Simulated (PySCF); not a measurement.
```xyz
12

Si    2.6890    0.0841    0.1231
P     0.4468    0.7241    0.8258
P    -0.3197    1.4957   -1.1774
P    -0.1518   -0.6723   -0.6619
Si   -2.2247   -1.0581    0.2155
H     2.3339   -1.3341    1.1361
H     3.3754    1.3245    0.6552
H     3.0562   -0.5977   -1.4361
H    -1.7303    1.4700   -0.7826
H    -3.2021   -1.2589   -1.0060
H    -2.4575   -2.4223    0.7157
H    -2.9904    0.0982    0.9141
```

Geometry: GFN2-xTB, normal-mode sample at 1000 K.

The calculation used B3LYP/def2-SVPD, SCF density, gas phase (PySCF 2.14.0).

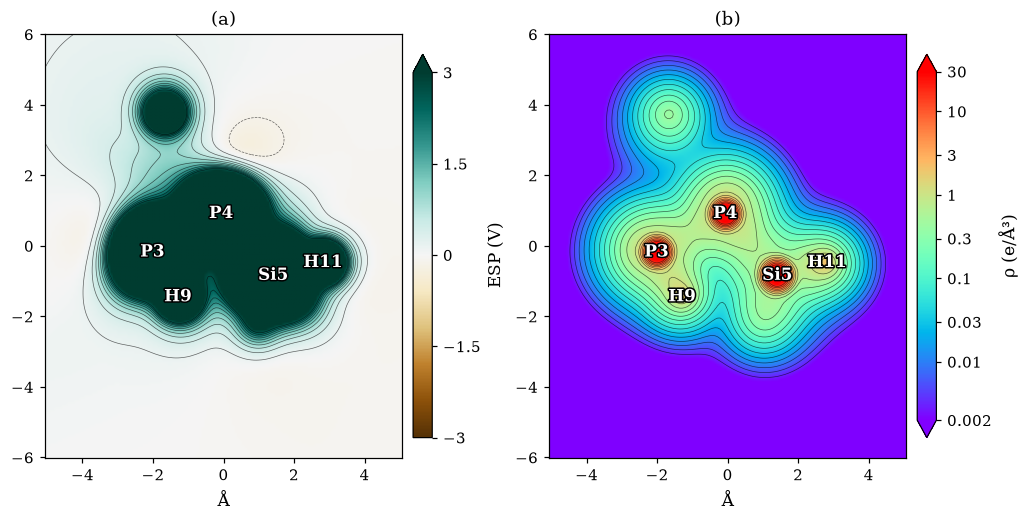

H7P3Si2. (a) molecular electrostatic potential; (b) electron density on the plane of atoms P3, P4 and Si5.

Q: Read the bonding off the picture.

A:
- Atoms in the plane: P, Si and H.
- Si–P (2.28 Å): ρ is about 0.7 e/Å³ halfway, with its minimum of 0.62 e/Å³ about 0.8 Å from Si.
- P–H (1.47 Å): the density is about 1 e/Å³ at the midpoint.
- P–P (2.23 Å): the density is about 0.71 e/Å³ at the midpoint.
- Si–H (1.47 Å): the density is about 0.77 e/Å³ at the midpoint.
- The potential has no marked negative region in this plane.

Time and hardware: the TDDFT B3LYP/def2-SVPD run behind this (12 atoms in its input) took 68 s of wall time on one thread (processor not recorded).
